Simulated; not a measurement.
# Fe on the C site in C: how the atoms around it move

Fe on the C site in C, a crystal with space group Fd3̄m: neutral, in a supercell of 128 atoms whose total spin moment was set to 2 μB. The atoms were relaxed with PBEsol.

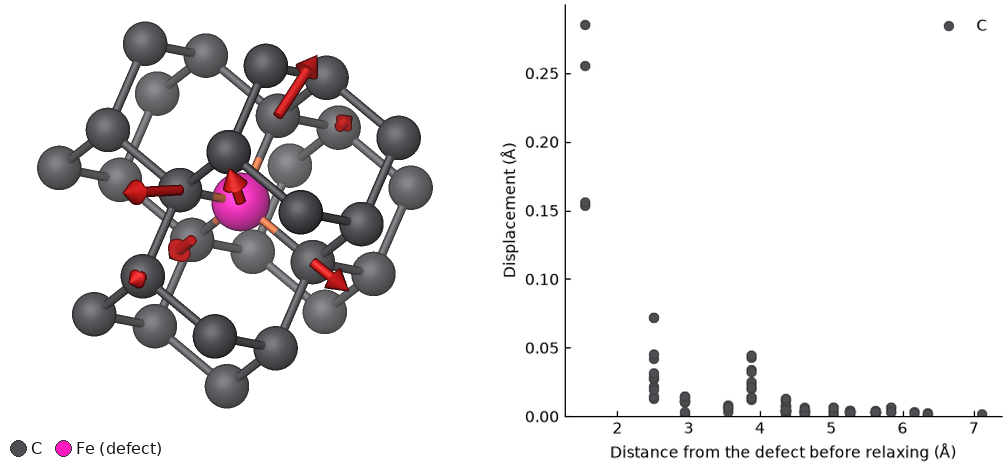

Left: the surroundings of the defect before relaxing, with arrows 5 times as long as the displacements. Right: how far each other atom moves.

The nearest neighbours of the Fe atom are four C. Their distance from it grows from 1.54 to 1.75 Å on average. Fe itself leaves the site's centre by 0.13 Å. The largest displacement of another atom is 0.29 Å; beyond 5.0 Å, half the shortest distance between a defect and its periodic image, no atom moves by more than 0.01 Å.

Measured cost: 9.6 min on 4 threads of Intel Xeon Platinum 8259CL at 2.50GHz (Skylake/Cascade Lake), shared host (relaxation of atoms, PBEsol, spin-polarised, FeC127, 128 atoms, k-mesh 1×1×1, cutoff 420 eV).
